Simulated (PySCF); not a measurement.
**One shape, several levels: C3H3OS− (SMILES C=CC(=O)[S-])**

We compute a comparison of 5 runs (HF/3-21G, TPSSh/6-31G, B3LYP/6-31G*, PBE0/6-31G**, MP2/aug-cc-pVDZ) of C3H3OS−. 

The results are computed with PySCF 2.14.0.

## (1) Starting point

C3H3OS−: 8 atoms, total charge -1, spin state singlet. SMILES: `C=CC(=O)[S-]`. The shape is that of a GFN2-xTB optimisation. This is one conformer, not always the lowest.

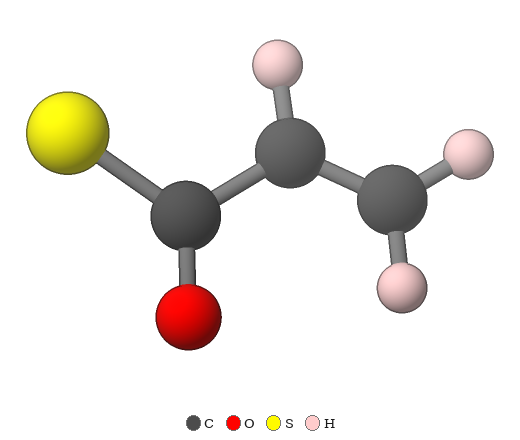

Viewed from a chosen angle; carbon dark grey, oxygen red, sulfur yellow, hydrogen pink.

## (2) Energy and gradient at HF/3-21G (run 1)

job.py

```python
import pyscf.grad
from pyscf import gto

mol = gto.M(
    atom='''
C    0.328900  -0.104350   1.241910
C   -0.442690  -0.015560   0.167100
C    0.102010   0.113610  -1.210280
O    1.313060   0.180450  -1.420300
S   -1.116810   0.149420  -2.397840
H   -0.063930  -0.204070   2.244490
H    1.402550  -0.079460   1.138110
H   -1.523090  -0.040040   0.236820
''',
    charge=-1,
    basis='3-21g',
    spin=0,
    verbose=3,
    max_memory=1860,
)

mf = mol.RHF()
mf.conv_tol = 1e-10
mf.kernel()
if not mf.converged:
    mf = mf.newton().run(mf.mo_coeff, mf.mo_occ)

energy = mf.e_tot
print('Final energy', energy)
grad = mf.Gradients().kernel()
mf.analyze()
```

The run is started by

```
OMP_NUM_THREADS=1 python job.py
```

Log:

```text
converged SCF energy = -584.714269753417
[... 14 lines left out ...]
MO #5   energy= -11.023860249198   occ= 2
[... 9 lines left out ...]
MO #15  energy= -0.468621265116664 occ= 2
[... 9 lines left out ...]
MO #25  energy= 0.428223295850436  occ= 0
[... 9 lines left out ...]
MO #35  energy= 0.989168287999459  occ= 0
[... 9 lines left out ...]
MO #45  energy= 1.49119076864243   occ= 0
[... 9 lines left out ...]
MO #55  energy= 3.81918218865122   occ= 0
[... 10 lines left out ...]
WARN: System has nonzero charge -1; the dipole moment is origin-dependent.
Location of origin: [0. 0. 0.]

Dipole moment(X, Y, Z, Debye):  1.02052, -0.83223, 10.62242
```

Wall time 2 s (1 thread of Intel Xeon at 2.70GHz, shared host); peak memory 0.13 GiB.

## (3) Energy and gradient at TPSSh/6-31G (run 2)

job.py

```python
# C=CC(=O)[S-]
import pyscf.grad
from pyscf import gto, dft

mol = gto.M(
    atom='''
C      0.621531    -0.197193     2.346870
C     -0.836563    -0.029404     0.315773
C      0.192771     0.214692    -2.287098
O      2.481324     0.341001    -2.683978
S     -2.110465     0.282363    -4.531261
H     -0.120810    -0.385636     4.241471
H      2.650435    -0.150158     2.150716
H     -2.878223    -0.075665     0.447525
''',
    basis='6-31g',
    verbose=4,
    charge=-1,
    spin=0,
    unit='bohr',
    max_memory=1860,
)

ks = dft.RKS(mol, xc='tpssh')
ks.conv_tol = 1e-10
ks.grids.level = 5
ks.kernel()
if not ks.converged:
    ks = ks.newton().run(ks.mo_coeff, ks.mo_occ)

e_tot = ks.e_tot
print('E(%s) = %.9f' % ('TPSSH', e_tot))
grad = ks.Gradients().kernel()
ks.analyze()
```

The run is started by

```
OMP_NUM_THREADS=1 python job.py
```

Log:

```text
PySCF version 2.14.0

[... 99 lines left out ...]
DFT Exchange-Correlation Energy =      -51.971376365424454
[... 12 lines left out ...]
MO #11  energy= -0.602234938711303 occ= 2
[... 10 lines left out ...]
MO #22  energy= -0.0118354301273911 occ= 2
[... 10 lines left out ...]
MO #33  energy= 0.552402134011135  occ= 0
[... 10 lines left out ...]
MO #44  energy= 1.02025681803688   occ= 0
[... 10 lines left out ...]
MO #55  energy= 2.04933095597527   occ= 0
[... 67 lines left out ...]
WARN: System has nonzero charge -1; the dipole moment is origin-dependent.
Location of origin: [0. 0. 0.]

Dipole moment(X, Y, Z, Debye):  0.71446, -0.76760,  9.70171
```

Wall time 30 s (1 thread of Intel Xeon at 2.70GHz, shared host); peak memory 0.57 GiB.

Runs 3 to 4 aren't shown in full; the table further down has their settings and results.

## (4) Energy and forces at MP2/aug-cc-pVDZ (run 5)

job.py

```python
# C=CC(=O)[S-]
import pyscf.grad
from pyscf import gto, scf, mp

mol = gto.Mole()
mol.atom = '''
C      0.328900    -0.104350     1.241910
C     -0.442690    -0.015560     0.167100
C      0.102010     0.113610    -1.210280
O      1.313060     0.180450    -1.420300
S     -1.116810     0.149420    -2.397840
H     -0.063930    -0.204070     2.244490
H      1.402550    -0.079460     1.138110
H     -1.523090    -0.040040     0.236820
'''
mol.max_memory = 1860
mol.spin = 0
mol.charge = -1
mol.verbose = 4
mol.basis = 'aug-cc-pvdz'
mol.build()

mf = scf.RHF(mol)
mf.conv_tol = 1e-10
mf.kernel()
if not mf.converged:
    mf = mf.newton().run(mf.mo_coeff, mf.mo_occ)

pt = mp.MP2(mf, frozen=9).run()
e_tot = pt.e_tot
print(f'total energy: {e_tot:.8f} hartree')
grad = pt.Gradients().kernel()
mf.analyze()
```

The run is started by

```
OMP_NUM_THREADS=1 python job.py
```

Log:

```text
PySCF version 2.14.0

[... 110 lines left out ...]
MO #16  energy= -0.464634914102219 occ= 2
[... 25 lines left out ...]
MO #42  energy= 0.384687640538103  occ= 0
[... 25 lines left out ...]
MO #68  energy= 0.785489514607896  occ= 0
[... 25 lines left out ...]
MO #94  energy= 1.37298959646847   occ= 0
[... 25 lines left out ...]
MO #120 energy= 2.15660979442095   occ= 0
[... 25 lines left out ...]
MO #146 energy= 4.29446003640316   occ= 0
[... 158 lines left out ...]
WARN: System has nonzero charge -1; the dipole moment is origin-dependent.
Location of origin: [0. 0. 0.]

Dipole moment(X, Y, Z, Debye):  0.70195, -0.81416, 10.18133
```

It took 75 s on 1 thread of Intel Xeon at 2.70GHz, shared host; peak memory 2 GiB.

## (5) All runs side by side

```tsv
run	level	integration grid	Cartesian functions	energy (Eh)	HOMO energy (eV)	LUMO energy (eV)	HOMO–LUMO gap (eV)	wall time
1	HF/3-21G	–	no	-584.714270	-3.01	7.58	10.59	2 s
2	TPSSh/6-31G	5	no	-589.495513	0.24	3.36	3.11	30 s
3	B3LYP/6-31G* (Cartesian functions)	5	yes	-589.561120	-0.02	3.75	3.77	34 s
4	PBE0/6-31G** (spherical functions)	5	no	-589.185914	-0.34	3.84	4.18	33 s
5	MP2/aug-cc-pVDZ	–	no	-588.541254	-3.61	3.40	7.01	75 s
```

## (6) Outcome

| quantity | value |
| --- | --- |
| run 5: total energy | -588.54125 Eh |
| run 5: HOMO energy (Hartree–Fock orbitals) | -3.61 eV |
| run 5: LUMO energy (Hartree–Fock orbitals) | 3.40 eV |
| run 5: HOMO–LUMO gap (to an unbound level, set by the basis) | 7.01 eV |
| run 5: correlation energy (9 core orbitals frozen) | -752.2 mEh |
| run 5: largest force on an atom | 1.932 eV/Å |

What this shows: Over runs 1, 2, 3, 4 the HOMO–LUMO gap runs from 3.11 eV (TPSSh/6-31G) to 10.59 eV (HF/3-21G). The two ends differ in method and basis. The empty levels of an anion lie above zero and hang on the basis. Totals of different functionals can't be ranked against each other. In run 2 the HOMO lies above zero, so the outermost electron may be held by the basis alone. All runs together took 2.9 min, the longest 75 s.
